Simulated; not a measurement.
**Single-point calculation, with input and output: ZnBH3S**

ZnBH3S, SMILES B[S][ZnH], set up with RKS B97/LANL2DZ.

The geometry comes from this level: PBE0-D4/def2-TZVP.

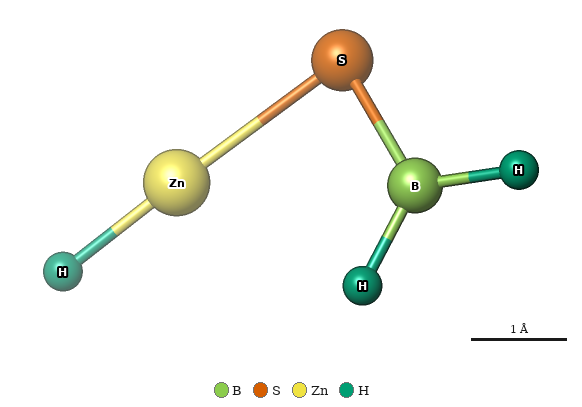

The input geometry (ball-and-stick view, seen at a tilt). Sticks mark near contacts.

Input file
```yaml
crystal:
  periodic: [false, false, false]
  atoms:
    - {symbol: B, position_ang: [-0.734215, 0.202122, -0.896285]}
    - {symbol: S, position_ang: [-0.747096, -1.289401, 0.067813]}
    - {symbol: Zn, position_ang: [0.902101, -0.471780, 1.248065]}
    - {symbol: H, position_ang: [-1.516334, 0.321583, -1.790379]}
    - {symbol: H, position_ang: [0.040762, 1.097568, -0.674838]}
    - {symbol: H, position_ang: [2.054772, 0.139908, 2.045624]}
basis:
  gaussian: {orbitals: LANL2DZ}
hamiltonian: {xc: {name: B97}}
scf: {lower_state_search: full}
output: {forces: true}
```

Machine: 2 CPU threads, shared host.

Run as:
```bash
dft run in.yaml --threads 2 --pin off --events-out ev --progress --plain --max-ram 32768MiB --backend cpu
```

What the program printed
```
Error: [file] can't be read: No such file or directory (os error 2)
```

Outcome

```csv
quantity,value
outcome,refused by the program
```

What went wrong

A setting was made wrong on purpose: basis. The program refused the input: “[file] can't be read: No such file or directory (os error 2)”

Run time: the run behind this (6 atoms in its input) lasted 0.05 s of wall time on 2 threads of AMD EPYC 7R13. The machine was shared, and the program was a development build.
